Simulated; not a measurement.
# SiC/TaN: a contact from a semiconductor to a metal, part 6 of 6

Is SiC/TaN a contact for electrons or for holes? The semiconductor is SiC zinc blende(111), undoped, with its far face capped by hydrogen, and the metal is TaN rock salt(111), in direct contact. After relaxation the nearest pair at the metal is Ta–Si at 3.00 Å, at a slant. The common net has a side of 3.097 Å, which strains the semiconductor by +0.0 % and the metal by -0.9 %, against typed lattice constants near PBE's. The first steps treat the bulk crystals alone.

PBE DFT, plane waves, PAW files (the session's first sound run).

So far. Step 6 (T(E) from the semiconductor into the metal, atomic …): The semiconductor's channels close between -0.70 and +0.75 eV. In the worse lead the potential repeats within 12 meV, which the program lets pass. Step 7 (The contact's transmission, atomic planes in the …): The semiconductor's channels close between -0.75 and +0.65 eV. In the worse lead the potential repeats within 15 meV, which the program lets pass.

## (9) The first cell with another functional, cutoff 500 eV

This step: r2SCAN DFT, plane waves, PAW files; ballistic transmission by layer matching between semi-infinite leads.

System of this step: SiC/TaN. The cell holds 46 atoms: 13 C, 13 Si, 10 Ta, 9 N and 1 H. Its edges and angles: a = 3.097 Å, b = 3.097 Å, c = 85.614 Å, α = 90.0°, β = 90.0°, γ = 120.0°. Regions: left electrode, 20 atoms (10 C and 10 Si); barrier, 6 atoms (3 C and 3 Si); right electrode, 19 atoms (10 Ta and 9 N). Vacuum lies along c.

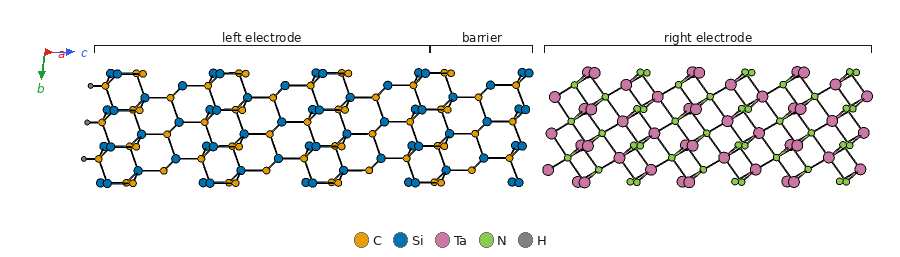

The cell of this step (carbon orange, silicon blue, tantalum pink, nitrogen green, hydrogen grey). Bonds to atoms that aren't drawn are left out. 1×3×1 cells are drawn. Some periodic images of atoms are drawn too.

r2SCAN opens the gap somewhat, so the first cell is run again with it to see how the barriers share the change.

Input file input.yaml:

```yaml
crystal:
  lattice:
    - [3.097, 0.0, 0.0]
    - [-1.5485, 2.6820806755, 0.0]
    - [0.0, 0.0, 85.614100251]
  atoms:
    - { symbol: C, position: [0.66666667, 0.33333333, 0.1763728166] }
    - { symbol: Si, position: [0.0, 0.0, 0.1837560552] }
    - { symbol: C, position: [0.0, 0.0, 0.2059085172] }
    - { symbol: Si, position: [0.33333333, 0.66666667, 0.2132917558] }
    - { symbol: C, position: [0.33333333, 0.66666667, 0.2354442177] }
    - { symbol: Si, position: [0.66666667, 0.33333333, 0.2428274564] }
    - { symbol: C, position: [0.66666667, 0.33333333, 0.2649799183] }
    - { symbol: Si, position: [0.0, 0.0, 0.272363157] }
    - { symbol: C, position: [0.0, 0.0, 0.2945156189] }
    - { symbol: Si, position: [0.33333333, 0.66666667, 0.3018988576] }
    - { symbol: C, position: [0.33333333, 0.66666667, 0.3240513195] }
    - { symbol: Si, position: [0.66666667, 0.33333333, 0.3314345582] }
    - { symbol: C, position: [0.66666667, 0.33333333, 0.3535870201] }
    - { symbol: Si, position: [0.0, 0.0, 0.3609702587] }
    - { symbol: C, position: [0.0, 0.0, 0.3831227207] }
    - { symbol: Si, position: [0.33333333, 0.66666667, 0.3905059593] }
    - { symbol: C, position: [0.33333333, 0.66666667, 0.4126584213] }
    - { symbol: Si, position: [0.66666667, 0.33333333, 0.4200416599] }
    - { symbol: C, position: [0.66666667, 0.33333333, 0.4421899118] }
    - { symbol: Si, position: [0.0, 0.0, 0.4495720962] }
    - { symbol: C, position: [0.0, 0.0, 0.4717269544] }
    - { symbol: Si, position: [0.33333333, 0.66666667, 0.4791065947] }
    - { symbol: C, position: [0.33333333, 0.66666667, 0.5012731098] }
    - { symbol: Si, position: [0.66666667, 0.33333333, 0.5086162902] }
    - { symbol: C, position: [0.66666667, 0.33333333, 0.5308355589] }
    - { symbol: Si, position: [0.0, 0.0, 0.5389282906] }
    - { symbol: Ta, position: [0.33333333, 0.66666667, 0.5670688547] }
    - { symbol: "N", position: [0.66666667, 0.33333333, 0.5810925538] }
    - { symbol: Ta, position: [0.0, 0.0, 0.5955984231] }
    - { symbol: "N", position: [0.33333333, 0.66666667, 0.6106532426] }
    - { symbol: Ta, position: [0.66666667, 0.33333333, 0.625708062] }
    - { symbol: "N", position: [0.0, 0.0, 0.6407628815] }
    - { symbol: Ta, position: [0.33333333, 0.66666667, 0.6558177009] }
    - { symbol: "N", position: [0.66666667, 0.33333333, 0.6708725204] }
    - { symbol: Ta, position: [0.0, 0.0, 0.6859273398] }
    - { symbol: "N", position: [0.33333333, 0.66666667, 0.7009821593] }
    - { symbol: Ta, position: [0.66666667, 0.33333333, 0.7160369787] }
    - { symbol: "N", position: [0.0, 0.0, 0.7310917982] }
    - { symbol: Ta, position: [0.33333333, 0.66666667, 0.7461466176] }
    - { symbol: "N", position: [0.66666667, 0.33333333, 0.7612014371] }
    - { symbol: Ta, position: [0.0, 0.0, 0.7762562565] }
    - { symbol: "N", position: [0.33333333, 0.66666667, 0.791311076] }
    - { symbol: Ta, position: [0.66666667, 0.33333333, 0.8063658954] }
    - { symbol: "N", position: [0.0, 0.0, 0.8214207148] }
    - { symbol: Ta, position: [0.33333333, 0.66666667, 0.8364755343] }
    - { symbol: H, position: [0.66666667, 0.33333333, 0.1635244657] }
kpoints:
  mp_grid: { grid: [12, 12, 1] }
scf:
  occupations: { method: fermi_dirac, width: 0.1 }
  max_iter: 150
hamiltonian:
  xc: r2scan
efield:
  axis: 3
  dipole_correction: true
output:
  transmission:
    kmesh: [18, 18]
    e_range: [-2.5, 2.5]
    de: 0.05
    leads: [[8, 10], [35, 37]]
  dos: { projected: true, e_range: [-6, 5], de: 0.05 }
  write_potential: true
  write_density: true
  volumetric_format: npy
```

Started as:

```bash
$ dft run input.yaml --threads 4 --pin off --max-ram 12288MiB --backend cpu --events-out ev --progress --plain --runs-dir out
```

Numbers of over 12 decimals in the logs are rounded to 6 here.

Log:

```text
[...]
Crystal: 46 atoms, lattice volume = 711.145 Å³
Basis set: ecut = 500 eV, 18169 PW (Γ), exchange–correlation on 96×96×2500 points (64 copies of the dense FFT grid, shifted against one another)
Bands: 186, of which v1, the nominal top of the filled ones, is band 140 counted from 1 (139 counted from 0)
Symmetry: 6 space group operations
[...]
k-points: 19 of 144 (time reversal used)
[...]
SCF iter   1: F=—  HF=-114523.929321 eV  |F-HF|=—  |Δ(HF+E_count)|=         —  Δρ=8.49e-3  dr2=4.12e1  dr2_τ=3.66e0  ethr=1.77e-3  p=-0.155 e·Å  D=-3.96e-2 V/Å  ΔV_dip=3.39 eV  dr2_dipole=1.23e1  V_vac-E_F(+/−)=5.80/2.41 eV  ⟨swp⟩=9.7  Hψ=19100  notcnv=0  defer=160
[...]
SCF iter  37: F=-114524.867901 eV  HF=-114524.867901 eV  |F-HF|=6.80e-8  |Δ(HF+E_count)|=   4.51e-9  Δρ=5.94e-7  dr2=6.78e-8  dr2_τ=2.86e-10  ethr=3.96e-12  p=-0.064 e·Å  D=-1.62e-2 V/Å  ΔV_dip=1.39 eV  dr2_dipole=6.53e-10  V_vac-E_F(+/−)=5.06/3.67 eV  ⟨swp⟩=7.5  Hψ=9888  notcnv=0
SCF 1 converged in 37 iterations: F = -114524.867901 eV  dr2 = 6.78e-8
[...]
transmission: 193 of 1887 steps passed
transmission: 381 of 1887 steps passed
[...]
transmission: 1887 of 1887 steps passed
[...]
SCF converged after 37 iterations
an eigenvalue changed by more than its tolerance at an iteration that met the thresholds in force, so the SCF went on 2 times, its first undamped step at iteration 31: the last check found none over its tolerance
Free energy (F): -114524.867901 eV
[...]
Internal energy: -114524.564965 eV  (E = F + TS)
E sigma→0 (E₀):  -114524.716433 eV
Entropy (-TS):   -0.302936 eV (-6.586 meV/atom)
Fermi energy:    8.784942 eV
Dipole field:    D = -0.016203 V/Å  (p = -0.063679 e·Å, saw-weighted, corrected)
Work function:   Φ+ = 5.0553 eV   Φ− = 3.6681 eV
[...]
--- Band table (eV; the first three rows and the last of 19) ---
  k-point 0: bands = [... 136 lower, 7.9705, 7.9705, 8.0339, 8.0390, 8.0390, 8.1221, 8.1221, 8.4157, ... 42 higher]
  k-point 1: bands = [... 136 lower, 7.9024, 7.9100, 7.9865, 8.0259, 8.0470, 8.0818, 8.1258, 8.3435, ... 42 higher]
  k-point 2: bands = [... 136 lower, 7.8231, 7.8339, 7.9585, 8.1443, 8.2230, 8.3685, 8.5842, 8.6316, ... 42 higher]
  k-point 18: bands = [... 136 lower, 8.3662, 8.4656, 8.5625, 8.8021, 9.0996, 9.1817, 9.1898, 9.5325, ... 42 higher]
--- Transmission ---
  basis      : 85 plane waves across, 51 finite elements along
  points     : 37, standing for a mesh of 18 x 18
[...]
channels       : 0.000000e0 a spin
[...]
slowest decay  : 0.1825 /Å at (0.0000, 0.0000)
[...]
channels       : 1.796296e0 a spin
[...]
slowest decay  : 0.0371 /Å at (0.3333, 0.3333)
  junction   : crystal 0 to crystal 1, 31.54 to 58.86 Å
    transmission   : 0.000000e0 a spin
[...]
```

It took 14 min on 4 threads of Arm Neoverse V1, shared host; peak memory 6.5 GiB; 54 min of CPU time.

Numbers from this step:

- free energy: -114524.8679 eV
- Fermi energy: 8.785 eV
- channels of the upper lead: 1.796
- potential step in the upper lead: 14.4 meV
- work function, upper face: 5.055 eV
- work function, lower face: 3.668 eV
- dipole moment: -0.06368 e·Å
- dipole field: -0.01620 V/Å

One spin. The transmission, zone mean by energy, zero at the Fermi level:

```csv
energy (eV),"transmission, zone mean"
-2.5000,0.297
-2.2500,0.443
-2.0000,0.515
-1.9500,0.517
-1.7500,0.396
-1.5000,0.322
-1.2500,0.233
-1.0000,0.171
-0.7500,0.0239
-0.5000,0
-0.2500,0
0.0000,0
0.2500,0
0.5000,0
0.7500,0
1.0000,0
1.2500,0.00162
1.5000,0.0104
1.7500,0.0194
2.0000,0.0307
2.2500,0.0888
2.5000,0.0937
```

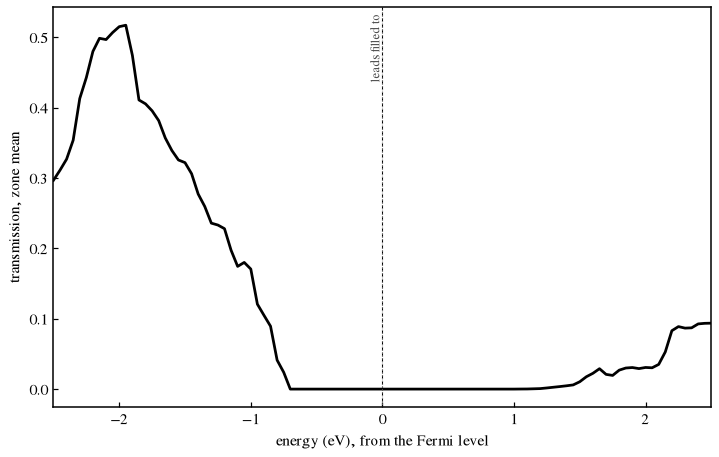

Transmission, zone mean, plotted against energy.

One spin. Table of open channels, zone mean by energy, zero at the Fermi level:

```csv
energy (eV),lower lead,upper lead
-2.500,1.58,0.917
-2.000,1.32,1.11
-1.500,0.676,1.39
-1.000,0.287,1.57
-0.500,0,1.78
0.000,0,1.80
0.500,0,1.82
1.000,0,2.14
1.500,0.102,2.64
2.000,0.213,2.53
2.500,0.343,2.33
```

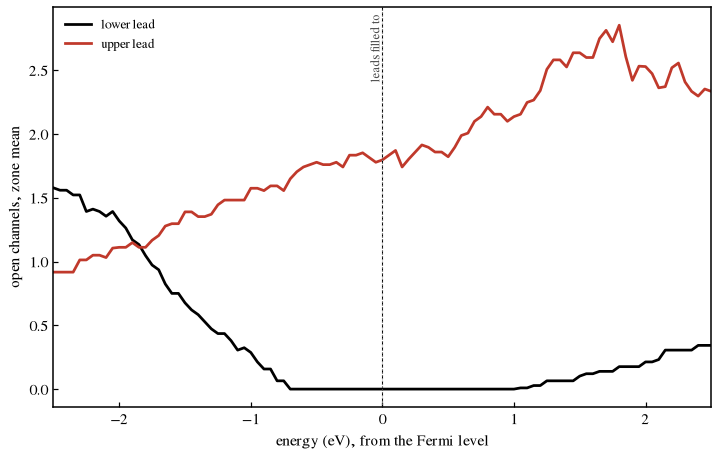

Open channels, zone mean against energy.

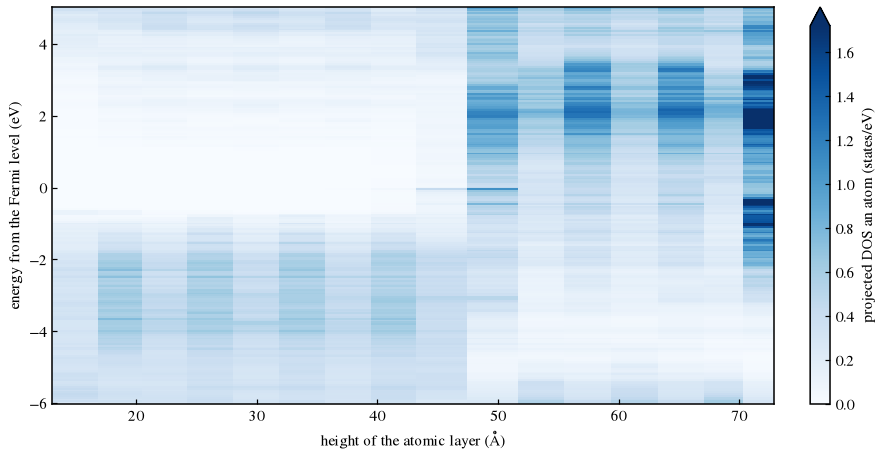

Projected DOS an atom over height of the atomic layer and energy from the Fermi level. Layers: H C Si C Si C Si C Si C Si C Si C Si C Si C Si C Si C Si C Si C Si Ta N Ta N Ta N Ta N Ta N Ta N Ta N Ta N Ta N Ta; projections on atoms miss part of the total, and the computed bands can run out at the top of the range; a column is the mean of 3 neighbouring layers, the last of those left over.

The semiconductor's channels close between -0.75 and +1.05 eV. In the worse lead the potential repeats within 14 meV, which the program lets pass.

## (10) A check of the settings: kpoints.mp_grid.shift = [0.5, 0.5, 0.0]

This step: PBE DFT, plane waves, PAW files; ballistic transmission by layer matching between semi-infinite leads; changed: kpoints.mp_grid.shift = [0.5, 0.5, 0.0].

It is meant to test whether the SCF mesh is converged. Where the input is shown as a difference, that is against the step before, not the twin.

Changes to input.yaml since step 9:

```diff
@@ -53,3 +53,3 @@
 kpoints:
-  mp_grid: { grid: [12, 12, 1] }
+  mp_grid: { grid: [12, 12, 1], shift: [0.5, 0.5, 0.0] }
 scf:
@@ -58,3 +58,3 @@
 hamiltonian:
-  xc: r2scan
+  xc: pbe
 efield:
```

Log:

```text
Warning: crystal.symmetry: narrowed to the stabiliser of the k-point mesh — unitary ops 6 → 2; excluded 4 operations that carry a point of the 12×12×1 mesh (shift [0.5, 0.5, 0]) off the mesh (the run samples exactly the mesh kpoints.mp_grid names, as under crystal.symmetry.detect: false, and its converged state has the mesh's symmetry, not the crystal's; ε∞, the Born charges and the force constants of a linear response (`dielectric:` by the response, `phonons.method: dfpt`) are averaged over those of the crystal's operations that the state keeps within a tolerance, where `mesh_tensors`, `unaveraged_element` or `gamma_mean_max_change_ev_ang2` stands beside them; [rest of the remark cut]
[...]
Crystal: 46 atoms, lattice volume = 711.145 Å³
Basis set: ecut = 420 eV, 13823 PW (Γ)
Bands: 186, of which v1, the nominal top of the filled ones, is band 140 counted from 1 (139 counted from 0)
Symmetry: 2 space group operations
k-points: 42 of 144 (time reversal used)
[...]
SCF iter   1: F=—  HF=-114340.876725 eV  |F-HF|=—  |Δ(HF+E_count)|=         —  Δρ=7.77e-3  dr2=6.06e1  ethr=1.77e-3  p=-0.155 e·Å  D=-3.96e-2 V/Å  ΔV_dip=3.39 eV  dr2_dipole=1.89e1  V_vac-E_F(+/−)=5.78/2.39 eV  ⟨swp⟩=9.3  Hψ=42737  notcnv=0  defer=271
[...]
SCF iter  23: F=-114340.589231 eV  HF=-114340.589231 eV  |F-HF|=4.97e-8  |Δ(HF+E_count)|=   1.14e-8  Δρ=1.72e-6  dr2=6.36e-8  ethr=3.57e-11  p=-0.064 e·Å  D=-1.63e-2 V/Å  ΔV_dip=1.40 eV  dr2_dipole=7.71e-11  V_vac-E_F(+/−)=4.99/3.59 eV  ⟨swp⟩=19.1  Hψ=31247  notcnv=0
SCF 1 converged in 23 iterations: F = -114340.589231 eV  dr2 = 6.36e-8
[...]
transmission: 503 of 5005 steps passed
transmission: 1002 of 5005 steps passed
[...]
transmission: 5005 of 5005 steps passed
[...]
SCF converged after 23 iterations
Free energy (F): -114340.589231 eV
[...]
Internal energy: -114340.274389 eV  (E = F + TS)
E sigma→0 (E₀):  -114340.431810 eV
Entropy (-TS):   -0.314842 eV (-6.844 meV/atom)
Fermi energy:    8.798400 eV
Dipole field:    D = -0.016301 V/Å  (p = -0.064065 e·Å, saw-weighted, corrected)
Work function:   Φ+ = 4.9886 eV   Φ− = 3.5930 eV
[...]
--- Band table (eV; the first three rows and the last of 42) ---
  k-point 0: bands = [... 136 lower, 8.0060, 8.0280, 8.0564, 8.0718, 8.1234, 8.1546, 8.2199, 8.2951, ... 42 higher]
  k-point 1: bands = [... 136 lower, 7.9138, 7.9390, 7.9837, 8.1172, 8.1433, 8.3875, 8.4951, 8.5896, ... 42 higher]
  k-point 2: bands = [... 136 lower, 7.9367, 8.1123, 8.2810, 8.5960, 8.6346, 8.7510, 8.8530, 9.0122, ... 42 higher]
  k-point 41: bands = [... 136 lower, 8.6105, 8.7513, 9.0162, 9.7294, 9.7519, 10.0375, 10.2170, 10.4129, ... 42 higher]
--- Transmission ---
  basis      : 73 plane waves across, 55 finite elements along
  points     : 91, standing for a mesh of 18 x 18
[...]
channels       : 0.000000e0 a spin
[...]
slowest decay  : 0.1713 /Å at (0.0000, 0.0000)
[...]
channels       : 1.833333e0 a spin
[...]
slowest decay  : 0.0384 /Å at (0.3333, 0.3333)
  junction   : crystal 0 to crystal 1, 31.54 to 58.86 Å
    transmission   : 0.000000e0 a spin
[...]
```

Run time: 16 min. Hardware: 4 threads; peak memory 7 GiB; 61 min of CPU time.

Numbers from this step:

- free energy: -114340.5892 eV
- Fermi energy: 8.798 eV
- channels of the upper lead: 1.833
- potential step in the lower lead: 3.3 meV
- potential step in the upper lead: 11 meV
- work function, upper face: 4.989 eV
- work function, lower face: 3.593 eV
- dipole moment: -0.06407 e·Å
- dipole field: -0.01630 V/Å

One spin. Table of transmission, zone mean by energy, zero at the Fermi level:

```csv
energy (eV),"transmission, zone mean"
-2.500,0.231
-2.000,0.476
-1.850,0.493
-1.500,0.377
-1.000,0.194
-0.500,0
0.000,0
0.500,0
1.000,8.4e-4
1.500,0.0310
2.000,0.0520
2.500,0.127
```

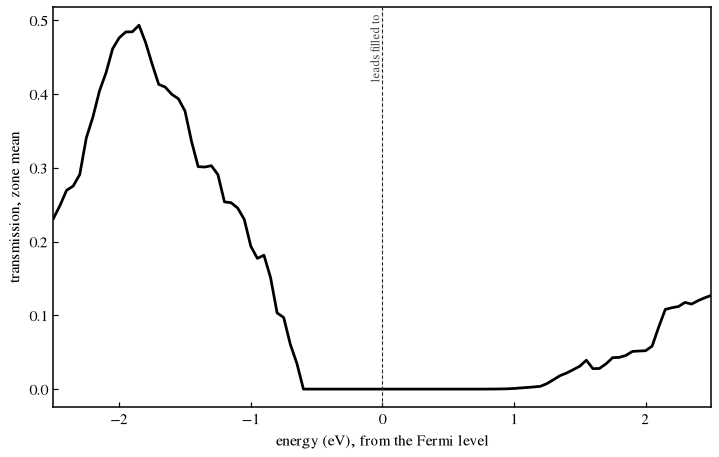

Transmission, zone mean, plotted against energy.

One spin. Table of open channels, zone mean by energy, zero at the Fermi level:

```csv
energy (eV),lower lead,upper lead
-2.5000,1.67,0.880
-2.2500,1.52,1.01
-2.0000,1.41,1.10
-1.7500,1.24,1.11
-1.5000,0.861,1.33
-1.2500,0.583,1.44
-1.0000,0.380,1.57
-0.7500,0.157,1.56
-0.5000,0,1.73
-0.2500,0,1.83
0.0000,0,1.83
0.2500,0,1.86
0.5000,0,1.88
0.7500,0,2.21
1.0000,0.0648,2.21
1.2500,0.120,2.60
1.5000,0.139,2.71
1.7500,0.213,2.89
2.0000,0.306,2.48
2.2500,0.343,2.43
2.5000,0.472,2.39
```

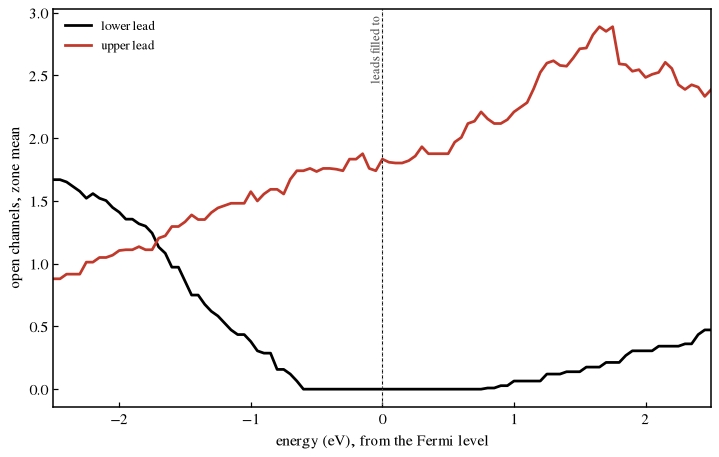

Open channels, zone mean, plotted against energy.

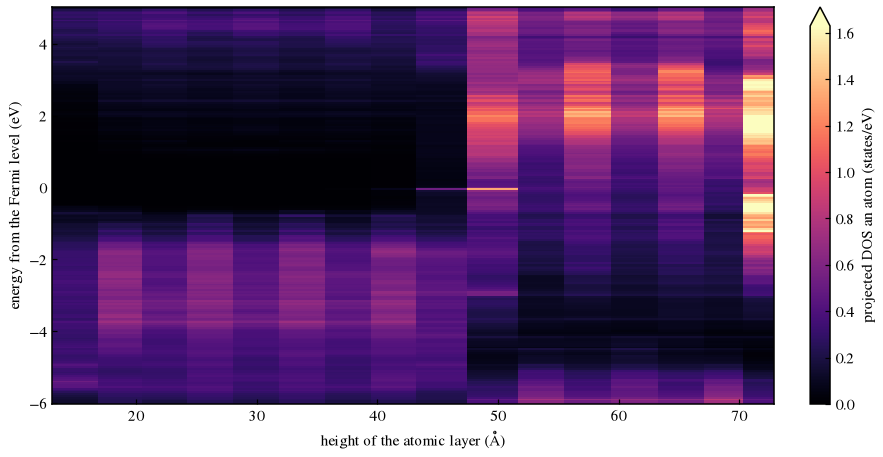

Projected DOS an atom over height of the atomic layer and energy from the Fermi level. Layers: H C Si C Si C Si C Si C Si C Si C Si C Si C Si C Si C Si C Si C Si Ta N Ta N Ta N Ta N Ta N Ta N Ta N Ta N Ta N Ta; projections on atoms miss part of the total, and the computed bands can run out at the top of the range; a column is the mean of 3 neighbouring layers, the last of those left over.

The mean transmission between -2.50 and +2.50 eV is 0.132 against 0.131 in the twin: no change within 1 %, at 2.5 times the CPU time.

## (11) Outcome

```yaml
valence_edge_of_the_semiconductor_lead_against_the_fermi_level_6_planes: -0.65 eV
conduction_edge_of_the_semiconductor_lead_against_the_fermi_level_6_planes: +0.80 eV
valence_edge_of_the_semiconductor_lead_against_the_fermi_level_10_planes: -0.70 eV
conduction_edge_of_the_semiconductor_lead_against_the_fermi_level_10_planes: +0.75 eV
valence_edge_of_the_semiconductor_lead_against_the_fermi_level_14_planes: -0.75 eV
conduction_edge_of_the_semiconductor_lead_against_the_fermi_level_14_planes: +0.65 eV
valence_edge_of_the_semiconductor_lead_against_the_fermi_level_r2scan: -0.75 eV
conduction_edge_of_the_semiconductor_lead_against_the_fermi_level_r2scan: +1.05 eV
```

**Reading.** The metal's Fermi level lies in the gap of the semiconductor, 0.80 eV under the first conduction channel and 0.65 eV over the last valence one, as read in the lead, away from the contact; bands can bend on the way there. The edges are read from the typed mesh and energy grid, to 0.05 eV at best. Adding 8 atomic planes to the layer under the metal moves the conduction edge by -0.15 eV. The added planes are copies of a relaxed pair, not bulk, so this is no clean test of a field. r2SCAN moves the edges to -0.75 and +1.05 eV, 1.80 eV apart on the grid against 1.45 eV. The semiconductor is undoped and only a few nanometres thick, with its far face capped by hydrogen. A semilocal functional narrows gaps, and the two barriers add up to the gap, so their sum is too small. No spin-orbit coupling, phonons, disorder or image charges enter; the interfaces are ordered, one cell wide and lattice-matched by strain. Semilocal gaps are too small, which can bring a band edge of the barrier nearer to the Fermi level than it is.

[Logs are printed without paths, hosts, clocks, repeated set-up lines and the standing remarks that a program may print on its own settings, such as how far it seeks lower states.]

[Hosts, paths, dates, database ids (printed as entryN), source tags and the programs' standing remarks are cut or masked in the printed files.]
